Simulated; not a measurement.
# BFH5P: ladder of basis sets from a Python script

How does the energy of BFH5P converge with the basis? The task is a ladder of basis sets, for BFH5P. SMILES: F[BH2-][PH3+].

Program: an electronic-structure code, driven from Python. The levels of theory stand in the script. These are calculated values, not measurements.

### Step 1. The structure

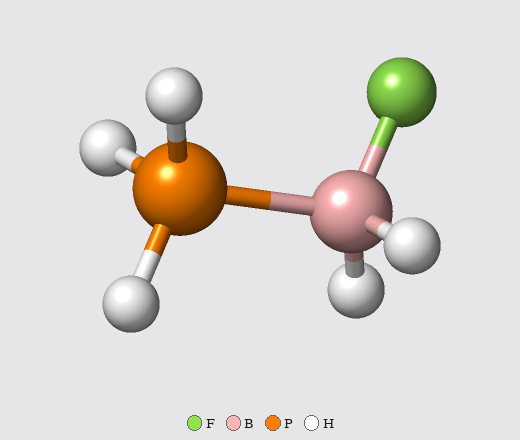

The starting structure, viewed from a chosen angle; fluorine green, boron pink, phosphorus orange, hydrogen white.

The script holds or builds the structure itself.

### Step 2. Script

File run_basis.py:

```python
# -*- coding: utf-8 -*-
"""How the energy of BFH5P converges with the basis."""

import dft

molecule = (
    dft.Crystal.molecule()
    .atom("F", (1.6254, 0.1613, -1.1049))
    .atom("B", (0.9474, -0.0571, 0.1624))
    .atom("P", (-0.9249, 0.0444, -0.098))
    .atom("H", (1.2312, -1.134, 0.5844))
    .atom("H", (1.285, 0.7772, 0.9425))
    .atom("H", (-1.2602, 1.3174, -0.5965))
    .atom("H", (-1.3237, -0.942, -1.0198))
    .atom("H", (-1.5801, -0.1672, 1.1298))
)

model = molecule.calculation().correlation("MP2")

energies = {}
for basis in ["cc-pVDZ", "cc-pVTZ"]:
    report = model.basis(gaussian=basis).run(threads=1, backend="cpu").report
    size = report["n_frozen"] + report["n_occupied"][0] + report["n_virtual"][0]
    energies[basis] = (report["reference_energy_ev"] / 27.211386246, report["free_energy_ev"] / 27.211386246)
    print(f"{basis:14s} {size:4d} orbitals  reference {energies[basis][0]:14.6f} Ha  total {energies[basis][1]:14.6f} Ha")

# correlation energy at the basis limit from E(X) = E + A / X^3
small, large = (energies[b][1] - energies[b][0] for b in ("cc-pVDZ", "cc-pVTZ"))
limit = (3 ** 3 * large - 2 ** 3 * small) / (3 ** 3 - 2 ** 3)
print(f"correlation energy: {small:.6f} and {large:.6f} Ha, extrapolated {limit:.6f} Ha")
print(f"share caught by the larger set: {100 * large / limit:.1f} %")
```

### Step 3. The input behind the calls

The engine receives this input (first run):

```yaml
crystal:
  periodic: [false, false, false]
  atoms:
    - { symbol: F, position_ang: [1.6254, 0.1613, -1.1049] }
    - { symbol: B, position_ang: [0.9474, -0.0571, 0.1624] }
    - { symbol: P, position_ang: [-0.9249, 0.0444, -0.098] }
    - { symbol: H, position_ang: [1.2312, -1.134, 0.5844] }
    - { symbol: H, position_ang: [1.285, 0.7772, 0.9425] }
    - { symbol: H, position_ang: [-1.2602, 1.3174, -0.5965] }
    - { symbol: H, position_ang: [-1.3237, -0.942, -1.0198] }
    - { symbol: H, position_ang: [-1.5801, -0.1672, 1.1298] }
basis:
  gaussian:
    orbitals: cc-pVDZ
correlation:
  method: mp2
```

### Step 4. Launch

Run with:

```
$ python run_basis.py
```

Standard output:

```text
cc-pVDZ          71 orbitals  reference    -467.772134 Ha  total    -468.195228 Ha
cc-pVTZ         164 orbitals  reference    -467.836552 Ha  total    -468.382156 Ha
correlation energy: -0.423095 and -0.545604 Ha, extrapolated -0.597187 Ha
share caught by the larger set: 91.4 %
```

It took 3 s on 1 thread of Arm Neoverse V2, shared host; peak memory 0.32 GiB.

### Step 5. Inputs of later runs

The engine's inputs for the other runs:

Run 2, against run 1:

```diff
@@ -14 +14 @@
-    orbitals: cc-pVDZ
+    orbitals: cc-pVTZ
```

### Step 6. The engine's runs

The 2 runs, in the order started:

```
run    basis  energy (eV)  iterations in all  CPU time (s)
  1  cc-pVDZ  -12740.2412                 14          0.52
  2  cc-pVTZ  -12745.3278                 14           2.1
```

Correlation energies (total less mean field):

```
  basis  correlation (eV)  share of the last  miss against the last (eV)  CPU time (s)
cc-pVDZ           -11.513             77.5 %                      +3.334          0.52
cc-pVTZ           -14.847            100.0 %                      +0.000           2.1
```

### Step 7. What came out

| quantity | value |
| --- | --- |
| extrapolated correlation energy | -0.597187 Ha |
| runs compared | 2 |
| correlation energy, last run | -14.847 eV |

Against cc-pVDZ: cc-pVTZ -186.9 mHa. The last step alone is -186.93 mHa. From the first set to the last the time grows from 0.5 to 2.1 s. Caveats:
- The drop along the ladder measures the basis error, and is no property of the molecule.
- The geometry is a force-field or estimated start, not a minimum of this method, and the last set is no limit. Much of the fall in a total is atomic energy, which cancels in bond and reaction energies.
- Inner cores stay frozen, so this is valence correlation.
- For Al to Cl the sets with a tight d function, cc-pV(X+d)Z, are usual.
- An extrapolation from small basis sets is rough.
